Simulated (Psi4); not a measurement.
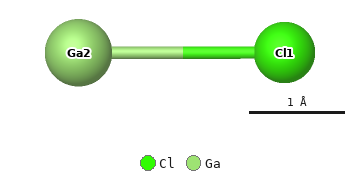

*The structure (ball-and-stick view, seen on its broad side; atoms are numbered from 1 in the order of the input). Sticks mark near contacts.*

Bond lengths as drawn: Cl–Ga 2.17 Å.

## Frequency calculation of GaCl (part 1 of 2)

GaCl, computed with HF/cc-pVTZ, RHF, dispersion D3M(BJ) (Psi4 1.11).

The geometry comes from this level: GFN2-xTB.

### What the program printed
```
Psi4 1.11 release

gradient() will perform analytic gradient computation.

   => Loading Basis Set <=

    Name: CC-PVTZ
    Role: ORBITAL
    Keyword: BASIS

   => HF-D3M(BJ): Empirical Dispersion <=

        s6 =       1.000000
        s8 =       0.713190
        a1 =       0.079541
        a2 =       3.627854

         ---------------------------------------------------------
                                   SCF
                              RHF Reference
                        1 Threads,   1525 MiB Core
         ---------------------------------------------------------

  ==> Geometry <==

    Molecular point group: c2v
    Full point group: C_inf_v

    Geometry (in Angstrom), charge = 0, multiplicity = 1:

       Center              X                  Y                   Z               Mass
    ------------   -----------------  -----------------  -----------------  -----------------
         CL           0.000000000000     0.000000000000    -1.438691219395    34.968852682000
         GA           0.000000000000     0.000000000000     0.729908780605    68.925573500000

  Running in c2v symmetry.

  Rotational constants: A = ************  B =      0.15451  C =      0.15451 [cm^-1]
  Rotational constants: A = ************  B =   4632.21565  C =   4632.21565 [MHz]
  Nuclear repulsion =  128.597431533288756

  Charge       = 0
  Multiplicity = 1
  Electrons    = 48
  Nalpha       = 24
  Nbeta        = 24

  ==> Algorithm <==

  SCF Algorithm Type is DF.
  DIIS enabled.
  MOM disabled.
  Fractional occupation disabled.
  Guess Type is SAD.
  Energy threshold   = 1.00e-08
  Density threshold  = 1.00e-08
  Integral threshold = 1.00e-12

  ==> Primary Basis <==

  Basis Set: CC-PVTZ
    Blend: CC-PVTZ
    Number of shells: 27
    Number of basis functions: 77
    Number of Cartesian functions: 88
    Spherical Harmonics?: true
    Max angular momentum: 3

   => Loading Basis Set <=

    Name: (CC-PVTZ AUX)
    Role: JKFIT
    Keyword: DF_BASIS_SCF

  ==> Integral Setup <==

  DFHelper Memory: AOs need 0.017 GiB; user supplied 1.118 GiB.
  SCF_SUBTYPE=INCORE selected. In-core MEM_DF algorithm will be used.
  Using in-core AOs.

  ==> MemDFJK: Density-Fitted J/K Matrices <==

    J tasked:                   Yes
    K tasked:                   Yes
    wK tasked:                   No
    Memory [MiB]:              1144
    Algorithm:                 Core
    Schwarz Cutoff:           1E-12
    Mask sparsity (%):       0.0000
    Fitting Condition:        1E-10

   => Auxiliary Basis Set <=

  Basis Set: (CC-PVTZ AUX)
    Blend: CC-PVTZ-JKFIT
    Number of shells: 88
    Number of basis functions: 328
    Number of Cartesian functions: 414
    Spherical Harmonics?: true
    Max angular momentum: 4

  Minimum eigenvalue in the overlap matrix is 3.0224415702E-03.
  Reciprocal condition number of the overlap matrix is 8.6174866225E-04.
    Using symmetric orthogonalization.

  ==> Pre-Iterations <==

  SCF Guess: Superposition of Atomic Densities via on-the-fly atomic UHF (no occupation information).

   -------------------------
    Irrep   Nso     Nmo
   -------------------------
     A1        34      34
     A2         7       7
     B1        18      18
     B2        18      18
   -------------------------
    Total      77      77
   -------------------------

  ==> Iterations <==

                           Total Energy        Delta E     RMS |[F,P]|

   @DF-RHF iter SAD: -2378.21644694793349   -2.37822e+03   0.00000e+00
   @DF-RHF iter   1: -2381.95870958123714   -3.74226e+00   4.09030e-02 DIIS/ADIIS
   @DF-RHF iter   2: -2382.56728663468084   -6.08577e-01   3.01374e-02 DIIS/ADIIS
   @DF-RHF iter   3: -2382.93275186558367   -3.65465e-01   4.07221e-03 DIIS/ADIIS
   @DF-RHF iter   4: -2382.94049235131342   -7.74049e-03   2.68373e-04 DIIS/ADIIS
   @DF-RHF iter   5: -2382.94060886969646   -1.16518e-04   1.11362e-04 DIIS/ADIIS
   @DF-RHF iter   6: -2382.94062116940540   -1.22997e-05   2.64607e-05 DIIS
   @DF-RHF iter   7: -2382.94062357657594   -2.40717e-06   6.35254e-06 DIIS
   @DF-RHF iter   8: -2382.94062372985445   -1.53279e-07   2.46782e-06 DIIS
   @DF-RHF iter   9: -2382.94062375375643   -2.39020e-08   9.24308e-07 DIIS
   @DF-RHF iter  10: -2382.94062375544263   -1.68620e-09   2.29687e-07 DIIS
   @DF-RHF iter  11: -2382.94062375555541   -1.12777e-10   7.45654e-08 DIIS
   @DF-RHF iter  12: -2382.94062375556859   -1.31877e-11   2.86378e-08 DIIS
   @DF-RHF iter  13: -2382.94062375557087   -2.27374e-12   1.07704e-08 DIIS
   @DF-RHF iter  14: -2382.94062375557178   -9.09495e-13   5.12911e-09 DIIS
  Energy and wave function converged.

  ==> Post-Iterations <==

    Orbital Energies [Eh]
    ---------------------

    Doubly Occupied:

       1A1  -378.834608     2A1  -104.802746     3A1   -48.184590
       1B2   -42.510563     1B1   -42.510563     4A1   -42.509516
       5A1   -10.529700     6A1    -7.995778     2B2    -7.995042
       2B1    -7.995042     7A1    -6.414053     3B1    -4.503436
       3B2    -4.503436     8A1    -4.499789     9A1    -1.218616
      10A1    -1.216706     1A2    -1.216706     4B1    -1.212293
       4B2    -1.212293    11A1    -1.053089    12A1    -0.548240
       5B2    -0.450974     5B1    -0.450974    13A1    -0.347325

    Virtual:

       6B2     0.035033     6B1     0.035033    14A1     0.116514
      15A1     0.162684     2A2     0.291861    16A1     0.291861
       7B1     0.298649     7B2     0.298649    17A1     0.308295
       8B2     0.344296     8B1     0.344296    18A1     0.377982
       9B2     0.539047     9B1     0.539047    19A1     0.568461
       3A2     0.678563    20A1     0.678563    10B2     0.762063
      10B1     0.762063    21A1     0.779097    11B2     1.025904
      11B1     1.025904     4A2     1.070173    22A1     1.070173
      23A1     1.083631     5A2     1.135171    24A1     1.135171
      12B2     1.169567    12B1     1.169567    25A1     1.235551
      13B2     1.297746    13B1     1.297746    26A1     1.321635
      27A1     1.621992    14B2     2.209134    14B1     2.209134
       6A2     2.289142    28A1     2.289142    15B1     2.344436
      15B2     2.344436    29A1     2.385709    16B1     2.433021
      16B2     2.433021     7A2     2.473480    30A1     2.473480
      31A1     2.476575    17B2     2.630573    17B1     2.630573
      18B2     2.779016    18B1     2.779016    32A1     2.783823
      33A1     3.452115    34A1     5.286534

    Final Occupation by Irrep:
             A1    A2    B1    B2
    DOCC [    13,    1,    5,    5 ]
    NA   [    13,    1,    5,    5 ]
    NB   [    13,    1,    5,    5 ]

  @DF-RHF Final Energy: -2382.94062375557178

   => Energetics <=

    Nuclear Repulsion Energy =            128.5974315332887556
    One-Electron Energy =               -3577.5207167371841024
    Two-Electron Energy =                1066.0442796216143506
    Total Energy =                      -2382.9406237555717780

Computation Completed

Properties will be evaluated at   0.000000,   0.000000,   0.000000 [a0]

Properties computed using the SCF density matrix

 Multipole Moments:

 ------------------------------------------------------------------------------------
     Multipole            Electronic (a.u.)      Nuclear  (a.u.)        Total (a.u.)
 ------------------------------------------------------------------------------------

 L = 1.  Multiply by 2.5417464519 to convert [e a0] to [Debye]
 Dipole X            :          0.0000000            0.0000000            0.0000000
 Dipole Y            :          0.0000000            0.0000000            0.0000000
 Dipole Z            :          4.2490435           -3.4592921            0.7897514
 Magnitude           :                                                    0.7897514

 ------------------------------------------------------------------------------------

	total time  =          7 seconds =       0.12 minutes

         ------------------------------------------------------------
                                   SCF GRAD
         ------------------------------------------------------------

  ==> Geometry <==

    Molecular point group: c2v
    Full point group: C_inf_v

    Geometry (in Angstrom), charge = 0, multiplicity = 1:

       Center              X                  Y                   Z               Mass
    ------------   -----------------  -----------------  -----------------  -----------------
         CL           0.000000000000     0.000000000000    -1.438691219395    34.968852682000
         GA           0.000000000000     0.000000000000     0.729908780605    68.925573500000

  Nuclear repulsion =  128.597431533288756

  ==> Basis Set <==

  Basis Set: CC-PVTZ
    Blend: CC-PVTZ
    Number of shells: 27
    Number of basis functions: 77
    Number of Cartesian functions: 88
    Spherical Harmonics?: true
    Max angular momentum: 3

  ==> DFJKGrad: Density-Fitted SCF Gradients <==

    Gradient:                    1
    J tasked:                  Yes
    K tasked:                  Yes
    wK tasked:                  No
    Integrals threads:           1
    Memory [MiB]:             1144
    Schwarz Cutoff:          1E-12
    Fitting Condition:       1E-10

   => Auxiliary Basis Set <=

  Basis Set: (CC-PVTZ AUX)
    Blend: CC-PVTZ-JKFIT
    Number of shells: 88
    Number of basis functions: 328
    Number of Cartesian functions: 414
    Spherical Harmonics?: true
    Max angular momentum: 4

  -Total Gradient:
     Atom            X                  Y                   Z
    ------   -----------------  -----------------  -----------------
       1        0.000000000000     0.000000000000    -0.030591227061
       2        0.000000000000    -0.000000000000     0.030591227060

	total time  =          3 seconds =       0.05 minutes

  Based on options and gradient (rms=1.77E-02), recommend projecting translations and not projecting rotations.
hessian() will perform analytic frequency computation.

   => Loading Basis Set <=

    Name: CC-PVTZ
    Role: ORBITAL
    Keyword: BASIS

   => HF-D3M(BJ): Empirical Dispersion <=

        s6 =       1.000000
        s8 =       0.713190
        a1 =       0.079541
        a2 =       3.627854

         ---------------------------------------------------------
                                   SCF
                              RHF Reference
                        1 Threads,   1525 MiB Core
         ---------------------------------------------------------

  ==> Geometry <==

    Molecular point group: c2v
    Full point group: C_inf_v

    Geometry (in Angstrom), charge = 0, multiplicity = 1:

       Center              X                  Y                   Z               Mass
    ------------   -----------------  -----------------  -----------------  -----------------
         CL           0.000000000000     0.000000000000    -1.438691219395    34.968852682000
         GA           0.000000000000     0.000000000000     0.729908780605    68.925573500000

  Running in c2v symmetry.

  Rotational constants: A = ************  B =      0.15451  C =      0.15451 [cm^-1]
  Rotational constants: A = ************  B =   4632.21565  C =   4632.21565 [MHz]
  Nuclear repulsion =  128.597431533288756

  Charge       = 0
  Multiplicity = 1
  Electrons    = 48
  Nalpha       = 24
  Nbeta        = 24

  ==> Algorithm <==

  SCF Algorithm Type is DF.
  DIIS enabled.
  MOM disabled.
  Fractional occupation disabled.
  Guess Type is SAD.
  Energy threshold   = 1.00e-08
  Density threshold  = 1.00e-08
  Integral threshold = 1.00e-12

  ==> Primary Basis <==

  Basis Set: CC-PVTZ
    Blend: CC-PVTZ
    Number of shells: 27
    Number of basis functions: 77
    Number of Cartesian functions: 88
    Spherical Harmonics?: true
    Max angular momentum: 3

   => Loading Basis Set <=

    Name: (CC-PVTZ AUX)
    Role: JKFIT
    Keyword: DF_BASIS_SCF

  ==> Integral Setup <==

  DFHelper Memory: AOs need 0.017 GiB; user supplied 1.118 GiB.
  SCF_SUBTYPE=INCORE selected. In-core MEM_DF algorithm will be used.
  Using in-core AOs.

  ==> MemDFJK: Density-Fitted J/K Matrices <==

    J tasked:                   Yes
    K tasked:                   Yes
    wK tasked:                   No
    Memory [MiB]:              1144
    Algorithm:                 Core
    Schwarz Cutoff:           1E-12
    Mask sparsity (%):       0.0000
    Fitting Condition:        1E-10

   => Auxiliary Basis Set <=

  Basis Set: (CC-PVTZ AUX)
    Blend: CC-PVTZ-JKFIT
    Number of shells: 88
    Number of basis functions: 328
    Number of Cartesian functions: 414
    Spherical Harmonics?: true
    Max angular momentum: 4

  Minimum eigenvalue in the overlap matrix is 3.0224415702E-03.
  Reciprocal condition number of the overlap matrix is 8.6174866225E-04.
    Using symmetric orthogonalization.

  ==> Pre-Iterations <==

  SCF Guess: Superposition of Atomic Densities via on-the-fly atomic UHF (no occupation information).

   -------------------------
    Irrep   Nso     Nmo
   -------------------------
     A1        34      34
     A2         7       7
     B1        18      18
     B2        18      18
   -------------------------
    Total      77      77
   -------------------------

  ==> Iterations <==

                           Total Energy        Delta E     RMS |[F,P]|

   @DF-RHF iter SAD: -2378.21644694793349   -2.37822e+03   0.00000e+00
   @DF-RHF iter   1: -2381.95870958123714   -3.74226e+00   4.09030e-02 DIIS/ADIIS
   @DF-RHF iter   2: -2382.56728663468084   -6.08577e-01   3.01374e-02 DIIS/ADIIS
   @DF-RHF iter   3: -2382.93275186558367   -3.65465e-01   4.07221e-03 DIIS/ADIIS
   @DF-RHF iter   4: -2382.94049235131342   -7.74049e-03   2.68373e-04 DIIS/ADIIS
   @DF-RHF iter   5: -2382.94060886969646   -1.16518e-04   1.11362e-04 DIIS/ADIIS
   @DF-RHF iter   6: -2382.94062116940540   -1.22997e-05   2.64607e-05 DIIS
   @DF-RHF iter   7: -2382.94062357657594   -2.40717e-06   6.35254e-06 DIIS
   @DF-RHF iter   8: -2382.94062372985445   -1.53279e-07   2.46782e-06 DIIS
   @DF-RHF iter   9: -2382.94062375375643   -2.39020e-08   9.24308e-07 DIIS
   @DF-RHF iter  10: -2382.94062375544263   -1.68620e-09   2.29687e-07 DIIS
   @DF-RHF iter  11: -2382.94062375555541   -1.12777e-10   7.45654e-08 DIIS
   @DF-RHF iter  12: -2382.94062375556859   -1.31877e-11   2.86378e-08 DIIS
   @DF-RHF iter  13: -2382.94062375557087   -2.27374e-12   1.07704e-08 DIIS
   @DF-RHF iter  14: -2382.94062375557178   -9.09495e-13   5.12911e-09 DIIS
  Energy and wave function converged.

  ==> Post-Iterations <==

    Orbital Energies [Eh]
    ---------------------

    Doubly Occupied:
```

The Psi4 run behind this (2 atoms in its input) took 39 s on one thread of Intel Xeon Platinum 8375C (Ice Lake). Launch command: `psi4 clga.dat clga.out -n 1`. The host was shared, so the time is rough.
